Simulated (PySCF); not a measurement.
# One shape, several levels: CH9AsSi2 (SMILES C[SiH2][AsH][SiH3])

Aim: a comparison of 3 runs (HF/3-21G, B3LYP/6-31G*, BLYP/def2-SVP) of CH9AsSi2. Input form: a Python script.

The results are computed with PySCF 2.14.0.

1 further run of the same task is left out (set aside as unsound or not needed).

### 1 The molecule

CH9AsSi2: 13 atoms, total charge 0, spin state singlet. SMILES: `C[SiH2][AsH][SiH3]`. Geometry: a GFN2-xTB relaxation, a rough one for these elements and not checked as a minimum. This is one conformer, not always the lowest.

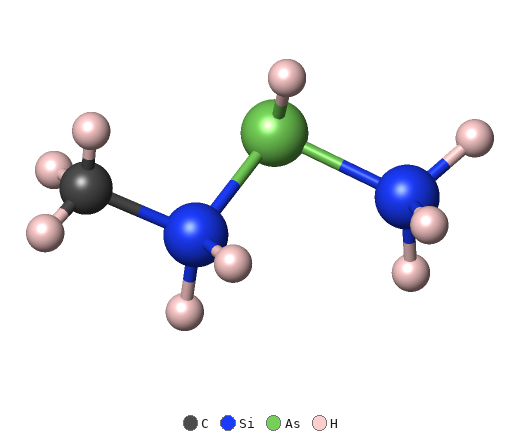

Viewed from a chosen angle; carbon dark grey, silicon blue, arsenic green, hydrogen pink.

### 2 Energy and gradient at HF/3-21G (run 1)

calc.py reads:

```python
# C[SiH2][AsH][SiH3]
import pyscf.grad
from pyscf import gto

system = gto.Mole()
system.atom = '''
C       -0.638690       2.394250      -0.585520
Si      -0.787740       0.537310      -0.195210
As       1.293660      -0.444350      -0.555920
Si       0.862240      -2.467530       0.485770
H       -0.305210       2.546670      -1.609170
H       -1.585750       2.910940      -0.465930
H        0.085400       2.872950       0.069660
H       -1.334120       0.400700       1.167600
H       -1.784790      -0.053050      -1.107020
H        1.887120       0.166900       0.687290
H       -0.043520      -3.262900      -0.353090
H        2.105190      -3.234700       0.646220
H        0.246190      -2.367180       1.815330
'''
system.max_memory = 1860
system.charge = 0
system.basis = '3-21g'
system.verbose = 3
system.build()

calc0 = system.RHF()
calc0.conv_tol = 1e-10
calc0.kernel()
if not calc0.converged:
    calc0 = calc0.newton().run(calc0.mo_coeff, calc0.mo_occ)

energy = calc0.e_tot
print('E = %.10f Eh' % energy)
grad = calc0.Gradients().kernel()
calc0.analyze()
```

Started as:

```
$ OMP_NUM_THREADS=1 python calc.py
```

Output:

```text
converged SCF energy = -2841.08795344302
[... 14 lines left out ...]
MO #5   energy= -49.6981854273048  occ= 2
[... 6 lines left out ...]
MO #12  energy= -5.78699049419859  occ= 2
[... 6 lines left out ...]
MO #19  energy= -4.2085160229742   occ= 2
[... 6 lines left out ...]
MO #26  energy= -0.958168636416081 occ= 2
[... 6 lines left out ...]
MO #33  energy= -0.497154647266615 occ= 2
[... 6 lines left out ...]
MO #40  energy= 0.135662230283149  occ= 0
[... 6 lines left out ...]
MO #47  energy= 0.298234187983856  occ= 0
[... 6 lines left out ...]
MO #54  energy= 0.488606236595765  occ= 0
[... 6 lines left out ...]
MO #61  energy= 0.744839599176697  occ= 0
[... 6 lines left out ...]
MO #68  energy= 1.33397795862714   occ= 0
[... 6 lines left out ...]
MO #75  energy= 1.99389758468064   occ= 0
[... 14 lines left out ...]
Dipole moment(X, Y, Z, Debye): -0.49155,  0.65632,  0.59362
```

Run time: 4.8 s. Hardware: 1 thread of AMD EPYC 7R43 (Zen 3), shared host; peak memory 0.14 GiB.

### 3 Energy and gradient at B3LYP/6-31G(d) (spherical functions) (run 2)

input.py reads:

```python
import pyscf.grad
from pyscf import gto, dft

mol = gto.Mole()
mol.atom = '''
C     -1.206949     4.524477    -1.106472
Si    -1.488613     1.015369    -0.368893
As     2.444663    -0.839700    -1.050537
Si     1.629397    -4.662956     0.917972
H     -0.576763     4.812509    -3.040891
H     -2.996633     5.500879    -0.880480
H      0.161383     5.429089     0.131638
H     -2.521121     0.757213     2.206444
H     -3.372764    -0.100250    -2.091965
H      3.566140     0.315395     1.298790
H     -0.082241    -6.165987    -0.667243
H      3.978233    -6.112697     1.221179
H      0.465232    -4.473322     3.430477
'''
mol.charge = 0
mol.verbose = 3
mol.max_memory = 1860
mol.basis = '6-31g*'
mol.unit = 'bohr'
mol.build()

ks = dft.RKS(mol)
ks.xc = 'b3lyp'
ks.grids.level = 5
ks.conv_tol = 1e-10
ks.kernel()
if not ks.converged:
    ks = ks.newton().run(ks.mo_coeff, ks.mo_occ)

e_final = ks.e_tot
print('E = %.10f Eh' % e_final)
grad = ks.Gradients().kernel()
ks.analyze()
```

Started as:

```
$ OMP_NUM_THREADS=1 python input.py
```

Output:

```text
converged SCF energy = -2858.15081380046
[... 10 lines left out ...]
MO #1   energy= -425.817899185611  occ= 2
[... 8 lines left out ...]
MO #10  energy= -5.2810414478778   occ= 2
[... 8 lines left out ...]
MO #19  energy= -3.63734328641888  occ= 2
[... 8 lines left out ...]
MO #28  energy= -0.530494625114434 occ= 2
[... 8 lines left out ...]
MO #37  energy= -0.292497928198009 occ= 2
[... 8 lines left out ...]
MO #46  energy= 0.114084170613962  occ= 0
[... 8 lines left out ...]
MO #55  energy= 0.251693834061306  occ= 0
[... 8 lines left out ...]
MO #64  energy= 0.463316129049774  occ= 0
[... 8 lines left out ...]
MO #73  energy= 0.698928847555087  occ= 0
[... 8 lines left out ...]
MO #82  energy= 0.957535061510595  occ= 0
[... 8 lines left out ...]
MO #91  energy= 1.72138361879712   occ= 0
[... 8 lines left out ...]
MO #100 energy= 4.00432975610066   occ= 0
[... 14 lines left out ...]
Dipole moment(X, Y, Z, Debye): -0.24533,  0.86258,  0.35027
```

Wall time 50 s (1 thread of AMD EPYC 7R43 (Zen 3), shared host); peak memory 1 GiB.

### 4 Energy and gradient at BLYP/def2-SVP (run 3)

calc.py reads:

```python
import pyscf.grad
from pyscf import gto, dft

mol = gto.M(
    atom='''
C     -1.206949     4.524477    -1.106472
Si    -1.488613     1.015369    -0.368893
As     2.444663    -0.839700    -1.050537
Si     1.629397    -4.662956     0.917972
H     -0.576763     4.812509    -3.040891
H     -2.996633     5.500879    -0.880480
H      0.161383     5.429089     0.131638
H     -2.521121     0.757213     2.206444
H     -3.372764    -0.100250    -2.091965
H      3.566140     0.315395     1.298790
H     -0.082241    -6.165987    -0.667243
H      3.978233    -6.112697     1.221179
H      0.465232    -4.473322     3.430477
''',
    max_memory=1860,
    unit='bohr',
    verbose=4,
    basis='def2-svp',
)

mf = dft.RKS(mol)
mf.xc = 'blyp'
mf.grids.level = 5
mf.conv_tol = 1e-10
mf.kernel()
if not mf.converged:
    mf = mf.newton().run(mf.mo_coeff, mf.mo_occ)

e_tot = mf.e_tot
print('Final energy', e_tot)
grad = mf.Gradients().kernel()
dip = mf.dip_moment()
pop, q = mf.mulliken_pop()
```

Started as:

```
$ OMP_NUM_THREADS=1 python calc.py
```

Output:

```text
PySCF version 2.14.0

[... 85 lines left out ...]
converged SCF energy = -2857.88685671561
Final energy -2857.8868567156123
[... 12 lines left out ...]
Dipole moment(X, Y, Z, Debye): -0.08924,  0.86985,  0.14048
[... 102 lines left out ...]
pop of  7 H 2pz           0.00723
pop of  8 H 1s            0.75280
pop of  8 H 2s            0.31773
pop of  8 H 2px           0.00470
pop of  8 H 2py           0.00217
pop of  8 H 2pz           0.00372
pop of  9 H 1s            0.71750
pop of  9 H 2s            0.30781
pop of  9 H 2px           0.00397
pop of  9 H 2py           0.00376
pop of  9 H 2pz           0.00811
pop of  10 H 1s           0.75184
pop of  10 H 2s           0.30918
pop of  10 H 2px          0.00384
pop of  10 H 2py          0.00359
pop of  10 H 2pz          0.00334
pop of  11 H 1s           0.75112
pop of  11 H 2s           0.30524
pop of  11 H 2px          0.00611
pop of  11 H 2py          0.00341
pop of  11 H 2pz          0.00124
pop of  12 H 1s           0.75235
pop of  12 H 2s           0.30735
pop of  12 H 2px          0.00241
pop of  12 H 2py          0.00131
pop of  12 H 2pz          0.00716
 ** Mulliken atomic charges  **
charge of    0C =     -0.15005
charge of    1Si =      0.29985
charge of    2As =     -0.07922
charge of    3Si =      0.25478
charge of    4H =      0.02981
charge of    5H =      0.03075
charge of    6H =      0.02652
charge of    7H =     -0.08067
charge of    8H =     -0.08112
charge of    9H =     -0.04114
charge of   10H =     -0.07181
charge of   11H =     -0.06712
charge of   12H =     -0.07058
```

Wall time 47 s (1 thread of AMD EPYC 7R43 (Zen 3), shared host); peak memory 1.3 GiB.

### 5 All runs side by side

```tsv
run	level	integration grid	energy (Eh)	dipole moment (D)	HOMO energy (eV)	LUMO energy (eV)	wall time
1	HF/3-21G	–	-2841.087953	1.01	-9.50	3.48	4.8 s
2	B3LYP/6-31G* (spherical functions)	5	-2858.150814	0.96	-6.98	0.14	50 s
3	BLYP/def2-SVP	5	-2857.886857	0.89	-6.05	-0.30	47 s
```

### 6 Summary of results

| quantity | value |
| --- | --- |
| run 3: total energy | -2857.88686 Eh |
| run 3: dipole moment | 0.89 D |
| run 3: HOMO energy | -6.05 eV |
| run 3: LUMO energy | -0.30 eV |
| run 3: HOMO–LUMO gap | 5.76 eV |
| run 3: largest force on an atom | 1.282 eV/Å |

**Reading.** The dipole moment (its size) runs from 0.89 D (BLYP/def2-SVP) to 1.01 D (HF/3-21G). The two ends differ in method and basis. The HOMO–LUMO gap runs from 5.76 eV (BLYP/def2-SVP) to 12.98 eV (HF/3-21G). Totals of different functionals can't be ranked against each other. All runs together took 1.7 min, the longest 50 s.
